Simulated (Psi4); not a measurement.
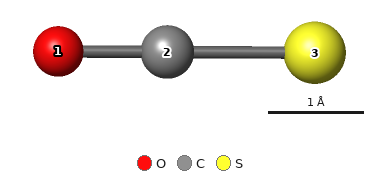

Figure 1. The structure as given in the input (ball-and-stick view, seen on its broad side; atoms are numbered from 1 in the order of the input). Bond lengths as drawn: C–O 1.15 Å and C–S 1.56 Å.

**COS: geometry relaxation (part 1 of 2)**

The run: geometry relaxation of COS. Method and program: MP2/6-31G, RHF (Psi4 1.11).

The geometry comes from this level: PBE0-D4/def2-TZVP (4 decimals).

**Input (run_ase.py)**
```python
import numpy as np
from ase.calculators.psi4 import Psi4
from ase.io import read
from ase.optimize import FIRE

a = read('cos.sdf')
calc = Psi4(atoms=a, method='mp2', basis='6-31G', memory='1600MB', num_threads=1, charge=0, multiplicity=1, label='calc')
calc.psi4.set_options({'freeze_core': 'true'})
a.calc = calc

opt = FIRE(a)
done = opt.run(fmax=0.05, steps=60)
print('converged:', done)
for s, p in zip(a.symbols, a.positions):
    print(f'{s:2s} {p[0]:12.6f} {p[1]:12.6f} {p[2]:12.6f}')
```

**File cos.sdf**
```

     RDKit          3D

  3  2  0  0  0  0  0  0  0  0999 V2000
    0.9220    0.6844    0.5821 O   0  0  0  0  0  0  0  0  0  0  0  0
    0.0967    0.0718    0.0611 C   0  0  0  0  0  0  0  0  0  0  0  0
   -1.0187   -0.7562   -0.6432 S   0  0  0  0  0  0  0  0  0  0  0  0
  2  1  2  0
  3  2  2  0
M  END
$$$$
```

Machine: 1 thread of AMD EPYC (Zen 3), 24 GiB of memory available, shared host.

Command:
```bash
python run_ase.py
```

**What the program printed**
```
gradient() will perform analytic gradient computation.
    SCF Algorithm Type (re)set to DF.

   => Loading Basis Set <=

    Name: 6-31G
    Role: ORBITAL
    Keyword: BASIS

         ---------------------------------------------------------
                                   SCF
                              RHF Reference
                        1 Threads,   1525 MiB Core
         ---------------------------------------------------------

  ==> Geometry <==

    Molecular point group: c1
    Full point group: C1

    Geometry (in Angstrom), charge = 0, multiplicity = 1:

       Center              X                  Y                   Z               Mass
    ------------   -----------------  -----------------  -----------------  -----------------
         O            1.252231261923     0.929541358081     0.790616990923    15.994914619570
         C            0.391361210080     0.290522235000     0.247121424862    12.000000000000
         S           -0.773352045431    -0.574069830439    -0.488279544975    31.972071174400

  Running in c1 symmetry.

  Rotational constants: A = 2271856512.00773  B =      0.18780  C =      0.18780 [cm^-1]
  Rotational constants: A = 68108544795810.53125  B =   5630.06742  C =   5630.06742 [MHz]
  Nuclear repulsion =   76.317326108886007

  Charge       = 0
  Multiplicity = 1
  Electrons    = 30
  Nalpha       = 15
  Nbeta        = 15

  ==> Algorithm <==

  SCF Algorithm Type is DF.
  DIIS enabled.
  MOM disabled.
  Fractional occupation disabled.
  Guess Type is SAD.
  Energy threshold   = 1.00e-10
  Density threshold  = 1.00e-10
  Integral threshold = 1.00e-12

  ==> Primary Basis <==

  Basis Set: 6-31G
    Blend: 6-31G
    Number of shells: 17
    Number of basis functions: 31
    Number of Cartesian functions: 31
    Spherical Harmonics?: false
    Max angular momentum: 1

   => Loading Basis Set <=

    Name: (6-31G AUX)
    Role: JKFIT
    Keyword: DF_BASIS_SCF

  ==> Integral Setup <==

  DFHelper Memory: AOs need 0.003 GiB; user supplied 1.118 GiB.
  SCF_SUBTYPE=INCORE selected. In-core MEM_DF algorithm will be used.
  Using in-core AOs.

  ==> MemDFJK: Density-Fitted J/K Matrices <==

    J tasked:                   Yes
    K tasked:                   Yes
    wK tasked:                   No
    Memory [MiB]:              1144
    Algorithm:                 Core
    Schwarz Cutoff:           1E-12
    Mask sparsity (%):       1.2487
    Fitting Condition:        1E-10

   => Auxiliary Basis Set <=

  Basis Set: (6-31G AUX)
    Blend: CC-PVDZ-JKFIT
    Number of shells: 84
    Number of basis functions: 292
    Number of Cartesian functions: 292
    Spherical Harmonics?: false
    Max angular momentum: 3

  Minimum eigenvalue in the overlap matrix is 1.3885571690E-02.
  Reciprocal condition number of the overlap matrix is 3.9472810275E-03.
    Using symmetric orthogonalization.

  ==> Pre-Iterations <==

  SCF Guess: Superposition of Atomic Densities via on-the-fly atomic UHF (no occupation information).

   -------------------------
    Irrep   Nso     Nmo
   -------------------------
     A         31      31
   -------------------------
    Total      31      31
   -------------------------

  ==> Iterations <==

                           Total Energy        Delta E     RMS |[F,P]|

   @DF-RHF iter SAD:  -509.44000524804164   -5.09440e+02   0.00000e+00
   @DF-RHF iter   1:  -510.05428924567644   -6.14284e-01   1.40446e-02 DIIS/ADIIS
   @DF-RHF iter   2:  -510.08187466768152   -2.75854e-02   1.30572e-02 DIIS/ADIIS
   @DF-RHF iter   3:  -510.14836935409880   -6.64947e-02   1.39021e-03 DIIS/ADIIS
   @DF-RHF iter   4:  -510.14983529536619   -1.46594e-03   8.79530e-04 DIIS/ADIIS
   @DF-RHF iter   5:  -510.15042893067522   -5.93635e-04   1.82681e-04 DIIS/ADIIS
   @DF-RHF iter   6:  -510.15048610978715   -5.71791e-05   2.55752e-05 DIIS
   @DF-RHF iter   7:  -510.15048723606452   -1.12628e-06   9.17460e-06 DIIS
   @DF-RHF iter   8:  -510.15048731456199   -7.84975e-08   1.86115e-06 DIIS
   @DF-RHF iter   9:  -510.15048731821003   -3.64804e-09   2.48543e-07 DIIS
   @DF-RHF iter  10:  -510.15048731825414   -4.41105e-11   2.48130e-08 DIIS
   @DF-RHF iter  11:  -510.15048731825550   -1.36424e-12   4.75259e-09 DIIS
   @DF-RHF iter  12:  -510.15048731825516    3.41061e-13   3.92915e-10 DIIS
   @DF-RHF iter  13:  -510.15048731825487    2.84217e-13   9.57704e-11 DIIS
  Energy and wave function converged.

  ==> Post-Iterations <==

    Orbital Energies [Eh]
    ---------------------

    Doubly Occupied:

       1A    -92.001750     2A    -20.699843     3A    -11.487806
       4A     -9.018034     5A     -6.699978     6A     -6.695245
       7A     -6.695245     8A     -1.519822     9A     -1.101978
      10A     -0.779212    11A     -0.657867    12A     -0.657867
      13A     -0.632869    14A     -0.421565    15A     -0.421565

    Virtual:

      16A      0.085999    17A      0.085999    18A      0.183894
      19A      0.249601    20A      0.482077    21A      0.513110
      22A      0.513110    23A      0.716822    24A      0.725086
      25A      0.725086    26A      0.896690    27A      1.087586
      28A      1.217187    29A      1.217187    30A      1.242965
      31A      2.087337

    Final Occupation by Irrep:
              A
    DOCC [    15 ]
    NA   [    15 ]
    NB   [    15 ]

  @DF-RHF Final Energy:  -510.15048731825487

   => Energetics <=

    Nuclear Repulsion Energy =             76.3173261088860073
    One-Electron Energy =                -853.9543354549475680
    Two-Electron Energy =                 267.4865220278066431
    Total Energy =                       -510.1504873182548749

Computation Completed

Properties will be evaluated at   0.000000,   0.000000,   0.000000 [a0]

Properties computed using the SCF density matrix

 Multipole Moments:

 ------------------------------------------------------------------------------------
     Multipole            Electronic (a.u.)      Nuclear  (a.u.)        Total (a.u.)
 ------------------------------------------------------------------------------------

 L = 1.  Multiply by 2.5417464519 to convert [e a0] to [Debye]
 Dipole X            :         -0.1253397           -0.0143910           -0.1397307
 Dipole Y            :         -0.0930299           -0.0106826           -0.1037126
 Dipole Z            :         -0.0791085           -0.0090863           -0.0881948
 Magnitude           :                                                    0.1950879

 ------------------------------------------------------------------------------------

	total time  =          1 seconds =       0.02 minutes

  //>>>>>>>>>>>>>>>>>>>>>>>>>>>>>>>>>>>//
  //               DFMP2               //
  //<<<<<<<<<<<<<<<<<<<<<<<<<<<<<<<<<<<//

   => Loading Basis Set <=

    Name: (6-31G AUX)
    Role: RIFIT
    Keyword: DF_BASIS_MP2

	 --------------------------------------------------------
	                          DF-MP2
	      2nd-Order Density-Fitted Moller-Plesset Theory
	              RMP2 Wavefunction,   1 Threads

	 --------------------------------------------------------

   => Auxiliary Basis Set <=

  Basis Set: (6-31G AUX)
    Blend: CC-PVDZ-RI
    Number of shells: 60
    Number of basis functions: 188
    Number of Cartesian functions: 222
    Spherical Harmonics?: true
    Max angular momentum: 3

	 --------------------------------------------------------
	                 NBF =    31, NAUX =   188
	 --------------------------------------------------------
	   CLASS    FOCC     OCC    AOCC    AVIR     VIR    FVIR
	   PAIRS       7      15       8      16      16       0
	 --------------------------------------------------------

  DFHelper Memory: AOs need 0.003 GiB; user supplied 1.118 GiB.
  SCF_SUBTYPE=INCORE selected. In-core MEM_DF algorithm will be used.
  Using in-core AOs.

         ------------------------------------------------------------
                                     CPHF
         ------------------------------------------------------------

  ==> Geometry <==

    Molecular point group: c1
    Full point group: C1

    Geometry (in Angstrom), charge = 0, multiplicity = 1:

       Center              X                  Y                   Z               Mass
    ------------   -----------------  -----------------  -----------------  -----------------
         O            1.252231261923     0.929541358081     0.790616990923    15.994914619570
         C            0.391361210080     0.290522235000     0.247121424862    12.000000000000
         S           -0.773352045431    -0.574069830439    -0.488279544975    31.972071174400

  Nuclear repulsion =   76.317326108886007
  Reference energy  = -510.150487318254875

  ==> Basis Set <==

  Basis Set: 6-31G
    Blend: 6-31G
    Number of shells: 17
    Number of basis functions: 31
    Number of Cartesian functions: 31
    Spherical Harmonics?: false
    Max angular momentum: 1

   Number of roots    =         1
   Preconditioning    =    JACOBI
   Convergence cutoff =     1E-06
   Maximum iterations =       100

  ==> MemDFJK: Density-Fitted J/K Matrices <==

    J tasked:                   Yes
    K tasked:                   Yes
    wK tasked:                   No
    Memory [MiB]:              1144
    Algorithm:                 Core
    Schwarz Cutoff:           1E-12
    Mask sparsity (%):       1.2487
    Fitting Condition:        1E-10

   => Auxiliary Basis Set <=

  Basis Set: (6-31G AUX)
    Blend: CC-PVDZ-JKFIT
    Number of shells: 84
    Number of basis functions: 292
    Number of Cartesian functions: 292
    Spherical Harmonics?: false
    Max angular momentum: 3

  ==> CPHF Iterations <==

  => Iterations <=

             Iter  Converged  Remaining    Residual
  CGR           1          0          1   2.204E-01
  CGR           2          0          1   8.492E-02
  CGR           3          0          1   2.226E-02
  CGR           4          0          1   5.361E-03
  CGR           5          0          1   1.327E-03
  CGR           6          0          1   3.238E-04
  CGR           7          0          1   3.440E-05
  CGR           8          0          1   3.394E-06
  CGR           9          1          0   3.864E-07

    CGRSolver converged.

  ==> DFCorrGrad: Density-Fitted Correlated Gradients <==

    Integrals threads:           1
    Memory [GiB]:            1.118
    Schwarz Cutoff:          0E+00
    Fitting Condition:       1E-10

   => Auxiliary Basis Set <=

  Basis Set: (6-31G AUX)
    Blend: CC-PVDZ-JKFIT
    Number of shells: 84
    Number of basis functions: 292
    Number of Cartesian functions: 292
    Spherical Harmonics?: false
    Max angular momentum: 3

	-----------------------------------------------------------
	 ==================> DF-MP2 Energies <====================
	-----------------------------------------------------------
	 Reference Energy          =    -510.1504873182548749 [Eh]
	 Singles Energy            =      -0.0000000000000000 [Eh]
	 Same-Spin Energy          =      -0.0830615418359349 [Eh]
	 Opposite-Spin Energy      =      -0.2109814528860300 [Eh]
	 Correlation Energy        =      -0.2940429947219648 [Eh]
	 Total Energy              =    -510.4445303129768376 [Eh]
	-----------------------------------------------------------
	 ================> DF-SCS-MP2 Energies <==================
	-----------------------------------------------------------
	 SCS Same-Spin Scale       =       0.3333333333333333 [-]
	 SCS Opposite-Spin Scale   =       1.2000000000000000 [-]
	 SCS Same-Spin Energy      =      -0.0276871806119783 [Eh]
	 SCS Opposite-Spin Energy  =      -0.2531777434632360 [Eh]
	 SCS Correlation Energy    =      -0.2808649240752142 [Eh]
	 SCS Total Energy          =    -510.4313522423300924 [Eh]
	-----------------------------------------------------------

  -Total Gradient:
     Atom            X                  Y                   Z
    ------   -----------------  -----------------  -----------------
       1       -0.000660155195    -0.000490912421    -0.000418977897
       2        0.000441997731     0.000329623518     0.000282859115
       3        0.000218157462     0.000161288902     0.000136118787

	total time  =          0 seconds =       0.00 minutes
```

**Standard output**
```
Step     Time          Energy          fmax
FIRE:    0 08:58:22   -13889.666136        5.219449
FIRE:    1 08:58:23   -13889.831286        3.753300
FIRE:    2 08:58:23   -13889.873251        2.041346
FIRE:    3 08:58:24   -13889.892982        1.119099
FIRE:    4 08:58:24   -13889.894105        1.023382
FIRE:    5 08:58:25   -13889.895983        0.844462
FIRE:    6 08:58:26   -13889.898045        0.605646
FIRE:    7 08:58:27   -13889.899777        0.486332
FIRE:    8 08:58:28   -13889.900951        0.427105
FIRE:    9 08:58:29   -13889.901668        0.456372
FIRE:   10 08:58:30   -13889.902156        0.468213
FIRE:   11 08:58:31   -13889.902552        0.370767
FIRE:   12 08:58:32   -13889.902671        0.259710
FIRE:   13 08:58:34   -13889.902695        0.251787
FIRE:   14 08:58:35   -13889.902738        0.236231
FIRE:   15 08:58:36   -13889.902796        0.213622
FIRE:   16 08:58:36   -13889.902862        0.184828
FIRE:   17 08:58:38   -13889.902928        0.151007
FIRE:   18 08:58:38   -13889.902987        0.113659
FIRE:   19 08:58:39   -13889.903033        0.094698
FIRE:   20 08:58:39   -13889.903069        0.089342
FIRE:   21 08:58:40   -13889.903093        0.086880
FIRE:   22 08:58:41   -13889.903109        0.105507
FIRE:   23 08:58:41   -13889.903124        0.107341
```

Time and hardware: the Psi4 run behind this (3 atoms in its input) took 26 s on one thread of AMD EPYC 7B13 (Zen 3). The machine was shared with other jobs, which can slow a run.
